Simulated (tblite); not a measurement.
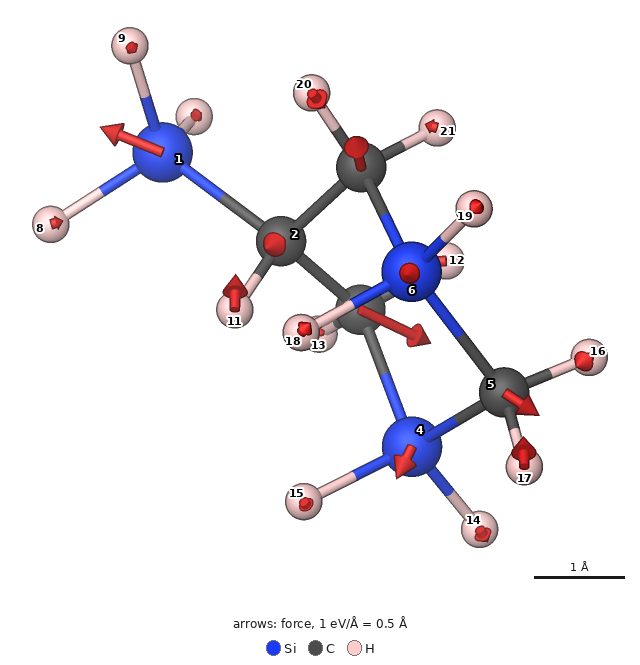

Starting geometry of C₄H₁₄Si₃ with the computed forces as red arrows. Style: ball-and-stick. Shown from a free direction.

These are results of GFN2-xTB geometry optimisation, gas phase (tblite 0.8.0), not measurements. 

What follows when this structure is relaxed?

It isn't relaxed: the largest force vector, on a C atom, is 2.02 eV/Å. The final displacements have little in common with the starting forces (cosine between the two patterns 0.16). After 96 geometry steps the energy has fallen by 57.4 kJ/mol. The largest move after the best rigid fit is that of an H atom, 1.04 Å. By element the largest moves are H 1.04 Å, C 0.33 Å, Si 0.25 Å. Some distances before and after: C–Si 1.857 → 1.911 Å, C–C 1.487 → 1.534 Å, C–H 1.124 → 1.093 Å, C–Si 1.872 → 1.898 Å. Among the angles between lasting bonds that change: C–C–Si 105.7° → 114.2°, C–C–Si 107.0° → 114.5°, Si–C–H 103.5° → 109.9°. Groups turn about C–Si by about 35°, C–C by about 20°. Cost: 1.4 s on 1 thread of Arm Neoverse N1 (shared host).
